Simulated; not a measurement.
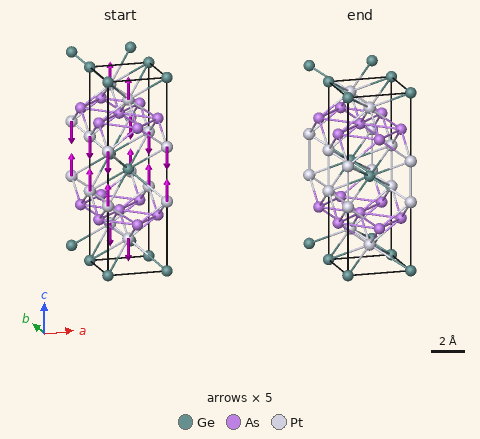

The structure of a crystal of GeAs2Pt2 (built on the BaCu2S2-139 type type) before (left) and after (right) a relaxation, at one scale. The purple arrows give the displacements (the part carried along by the change of the cell is left out), magnified 5 times.

The picture is a ball-and-stick view of the conventional cell (2 times the calculation's cell), repeated 1 × 2 × 1 with one cell outlined, seen slightly off an axis. Lengths and directions refer to the drawn axes.

The calculation used DFT, PBEsol, plane waves, PAW.

The input:
```yaml
crystal:
  lattice:
    - [-1.89759446, 1.89759446, 6.15202368]
    - [1.89759446, -1.89759446, 6.15202368]
    - [1.89759446, 1.89759446, -6.15202368]
  atoms:
    - { symbol: Ge, position: [0.0, 0.0, 0.0] }
    - { symbol: As, position: [0.75, 0.25, 0.5] }
    - { symbol: As, position: [0.25, 0.75, 0.5] }
    - { symbol: Pt, position: [0.64101112, 0.64101112, 0.0] }
    - { symbol: Pt, position: [0.35898888, 0.35898888, 0.0] }
kpoints:
  mp_grid: { grid: [8, 8, 8] }
hamiltonian:
  xc: pbesol
scf:
  occupations: { method: fermi_dirac, width: 0.03 }
relax:
  f_tol: 0.01
  cell: {}
  max_steps: 120
```

Command:
```bash
dft run input.yaml --threads 2 --pin off --max-ram 2211MiB --backend cpu --events-out ev --progress --plain --runs-dir out
```

What changed between the two?

The energy falls by 2.570 eV per cell of the calculation in 6 accepted moves (8 points after the start). Largest force component: 5.3 eV/Å at the start, 0.00019 eV/Å at the end. The pressure goes from 26.51 to 0.00 GPa. At 2 points the geometry stayed and the basis and grid were re-selected for the new cell (energy shift of 1.9 meV per cell of the calculation at most each time). The largest moves relative to the cell, 0.29 Å, are those of Pt4 and Pt5. Pt5 goes along +c. As and Ge stay in place. The volume changes by +4.2 %, with a = b 3.795 → 4.040 Å (+6.5 %), c 12.304 → 11.312 Å (−8.1 %). Among the contacts that change: Pt4–Pt5 3.470 → 2.602 Å, As2–Pt4 2.324 → 2.532 Å, As2–As3 2.684 → 2.857 Å, Ge1–Pt4 3.196 → 3.139 Å. New near contacts form, among them: Pt4–Pt5 (3.47 → 2.60 Å). Bond angles that change, for instance: As2–Pt4–As2 109.5° → 105.8°. The space group stays I4/mmm (No. 139). Cost: 64 s on 2 threads of Arm Neoverse V2, on a shared host, peak memory 0.52 GiB.
